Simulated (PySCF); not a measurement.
# NMR shielding calculation of C₄H₄F₂

The run: NMR shielding calculation of C₄H₄F₂, SMILES C#CCC(F)F. Method and program: GIAO PBE0/pcSseg-1 NMR shielding, non-relativistic, gas phase (PySCF 2.14.0).

The geometry comes from this level: GFN2-xTB, MD frame at 625 fs, 300 K. It belongs to a series of runs on one base structure; here: MD frame at 625 fs, 300 K. Figures and captions count atoms from 1; the log counts them from 0 in places.

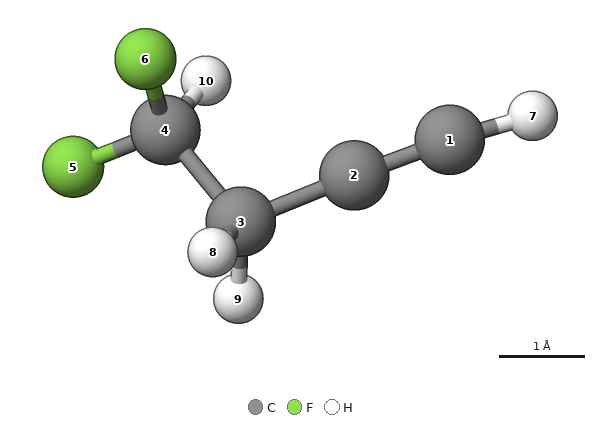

**Figure 1.** The structure as given in the input (ball-and-stick view, seen at a tilt; atoms are numbered from 1 in the order of the input). Bond lengths as drawn: C–C 1.21 to 1.51 Å, C–F 1.36 to 1.37 Å and C–H 1.05 to 1.13 Å.

The input:
```
{"job": {"kind": "nmr", "xc": "PBE0", "basis": "pcSseg-1", "pop": false}, "charge": 0, "multiplicity": 1}
C      1.924100     0.427300    -0.337900
C      0.980200    -0.039600     0.251600
C     -0.134600    -0.394000     1.121600
C     -1.297100    -0.529400     0.160700
F     -2.183300    -1.533300     0.437500
F     -1.806900     0.729200     0.056800
H      2.775800     0.528900    -0.937000
H     -0.370000     0.240000     2.007200
H      0.133100    -1.401500     1.545600
H     -0.995400    -0.882300    -0.858000
```

The first line tells a small driver script what to run in PySCF; the rest is the geometry in Å.

Run on 1 CPU thread, shared host.

Command:
```bash
OMP_NUM_THREADS=1 python <driver script> task.json out
```

What the program printed:
```
coarse grid: 9000 points
cycle   1  E = -353.8728419558  dE =  7.753e-01  |g| = 7.119e-01  |ddm| = 2.862e+00
cycle   2  E = -353.7901311348  dE =  8.271e-02  |g| = 1.029e+00  |ddm| = 1.331e+00
cycle   3  E = -353.9599663528  dE = -1.698e-01  |g| = 1.284e-01  |ddm| = 8.050e-01
cycle   4  E = -353.9625573071  dE = -2.591e-03  |g| = 7.854e-02  |ddm| = 1.556e-01
cycle   5  E = -353.9640025402  dE = -1.445e-03  |g| = 1.729e-02  |ddm| = 5.764e-02
cycle   6  E = -353.9640710846  dE = -6.854e-05  |g| = 2.441e-03  |ddm| = 1.833e-02
cycle   7  E = -353.9640725188  dE = -1.434e-06  |g| = 5.620e-04  |ddm| = 3.087e-03
final grid: 89528 points
cycle   8  E = -354.0134538998  dE = -2.942e-05  |g| = 5.943e-03  |ddm| = 2.605e-02
cycle   9  E = -354.0134494542  dE =  4.446e-06  |g| = 8.121e-03  |ddm| = 1.098e-02
cycle  10  E = -354.0134612868  dE = -1.183e-05  |g| = 1.231e-03  |ddm| = 5.887e-03
cycle  11  E = -354.0134615608  dE = -2.740e-07  |g| = 5.396e-04  |ddm| = 1.261e-03
cycle  12  E = -354.0134616289  dE = -6.810e-08  |g| = 1.551e-04  |ddm| = 4.293e-04
cycle  13  E = -354.0134616340  dE = -5.098e-09  |g| = 1.570e-05  |ddm| = 1.128e-04
cycle  14  E = -354.0134616340  dE = -4.241e-11  |g| = 6.878e-06  |ddm| = 1.500e-05
```

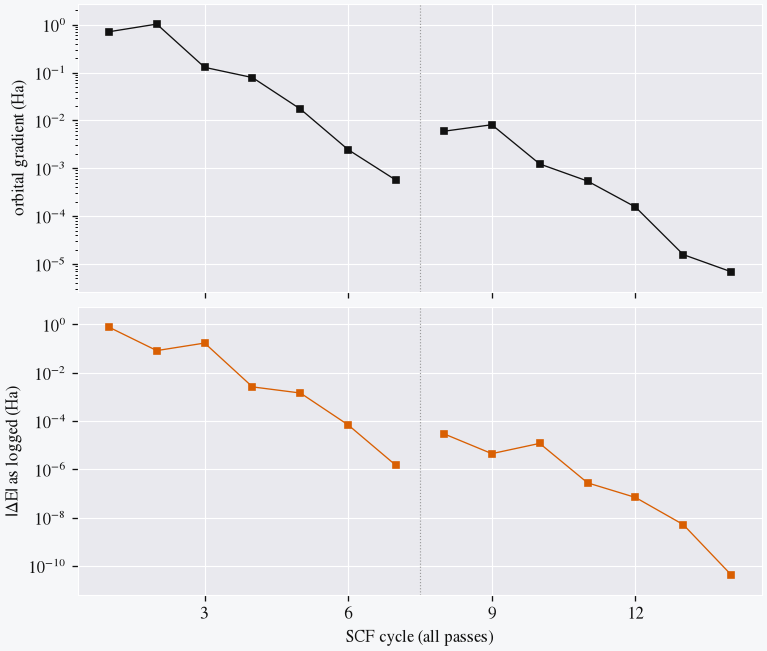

**Figure 2.** Convergence of the self-consistent field: orbital gradient and size of the energy change against the SCF cycle. The dotted line marks the change from a coarse to the final integration grid. The first 7 cycles use a coarse grid, the final grid takes over at cycle 8, and the field converges after 14 cycles in all.

```
converged SCF energy = -354.0134616340

GIAO shielding tensors (ppm)
atom      isotropic    diamagn.    paramagn.     s11        s22        s33       span
  0 C      104.561     261.458    -156.897     28.682     36.048    248.954    220.272
  1 C       98.919     266.702    -167.783      0.569      2.286    293.900    293.331
  2 C      155.265     246.687     -91.422    138.679    151.315    175.801     37.122
  3 C       59.644     243.748    -184.104     37.595     61.650     79.686     42.091
  4 F      284.799     469.660    -184.860    183.717    310.025    360.657    176.940
  5 F      288.736     473.506    -184.770    206.429    319.508    340.272    133.844
  6 H       29.951      32.636      -2.684     24.938     25.078     39.838     14.899
  7 H       27.970      27.032       0.938     25.018     26.421     32.471      7.453
  8 H       28.132      26.710       1.422     23.627     27.557     33.212      9.585
  9 H       24.596      28.699      -4.103     20.834     25.599     27.354      6.521
```

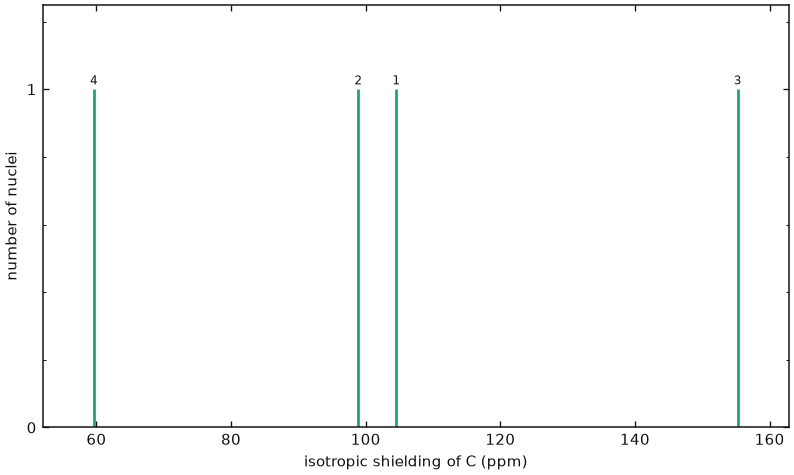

**Figure 3.** Isotropic shieldings of the carbon nuclei in this fixed geometry, labelled by atom number; shielding grows to the right, so chemical shift grows to the left. The least shielded is C4 (59.6 ppm), the most shielded C3 (155.3 ppm).

Summary:

| quantity | value |
| --- | --- |
| outcome | converged |
| total energy | −354.013462 hartree |
| HOMO | −8.19 eV |
| LUMO | 0.37 eV |
| dipole moment | 1.65 D |
| isotropic shielding, C | 59.6 to 155.3 ppm |
| isotropic shielding, F | 284.8 to 288.7 ppm |
| isotropic shielding, H | 24.6 to 30.0 ppm |
| wall time | 22 s |
| peak memory | 0.57 GiB |

Hardware: one thread of Intel Xeon at 2.5 GHz. The machine was shared with other jobs.
